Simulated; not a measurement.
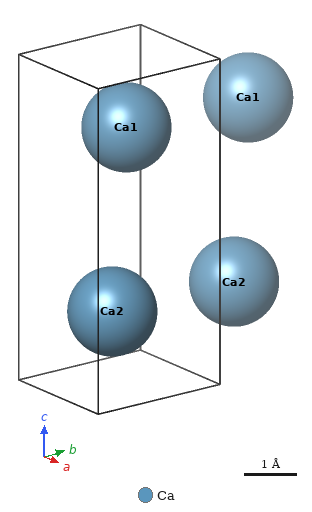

Starting structure of solid Ca (built on the hcp type) (coarse preliminary run). The picture is a spheres-only view of the cell of the calculation, repeated 1 × 2 × 1 with one cell outlined, seen slightly off an axis.

The calculation used DFT PBE, scalar-relativistic, plane waves, PAW.

Input file:
```yaml
crystal:
  lattice:
    - [3.9453825678, 0.0, 0.0]
    - [-1.9726912839, 3.4168015314, 0.0]
    - [0.0, 0.0, 6.4441248608]
  atoms:
    - { symbol: Ca, position: [0.3333333333, 0.6666666667, 0.75] }
    - { symbol: Ca, position: [0.6666666667, 0.3333333333, 0.25] }
basis:
  ecutwfc: 600
  ecutrho_ratio: 5
kpoints:
  mp_grid: { grid: [6, 6, 4] }
hamiltonian:
  xc: pbe
scf:
  occupations: { method: gaussian, width: 0.05 }
output:
  forces: true
  stress: true
  eigenvalues: true
relax:
  f_tol: 0.03
  max_steps: 60
  cell: { stress_tol: 0.3 }
```

**Predict the outcome.**

Over 2 accepted moves (3 points after the start) the energy falls by 2.9 meV per atom. All forces vanish by symmetry, so only the cell relaxes. Pressure: −0.42 GPa at the start and 0.11 GPa at the end. The SCF was repeated once at an unchanged geometry on a basis and grid sized afresh for the cell, which shifted the energy by less than 0.05 meV per atom at most. The atoms keep their places relative to the cell (all moves are under 0.005 Å). The drawn cell changes as follows: a = b 3.945 → 3.866 Å (−2.0 %), c 6.444 → 6.490 Å (+0.7 %); the volume changes by −3.3 %. Among the contacts that change: Ca1–Ca1 3.945 → 3.866 Å, Ca1–Ca2 3.946 → 3.938 Å. The space group stays P6_3/mmc (No. 194). The run took roughly 9 core-seconds on a shared host.

Final geometry:

```
CELL_PARAMETERS angstrom
3.86579 0.00000 0.00000
-1.93289 3.34787 0.00000
0.00000 0.00000 6.48973
ATOMIC_POSITIONS crystal
Ca 0.33333 0.66667 0.75000
Ca 0.66667 0.33333 0.25000
```

The end point in the same view:

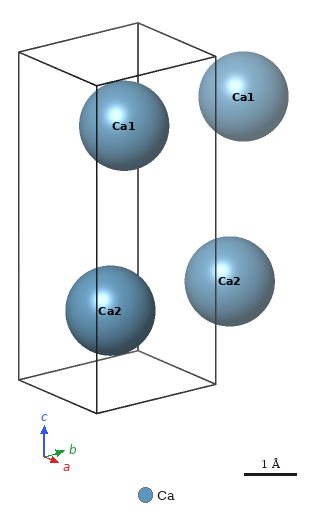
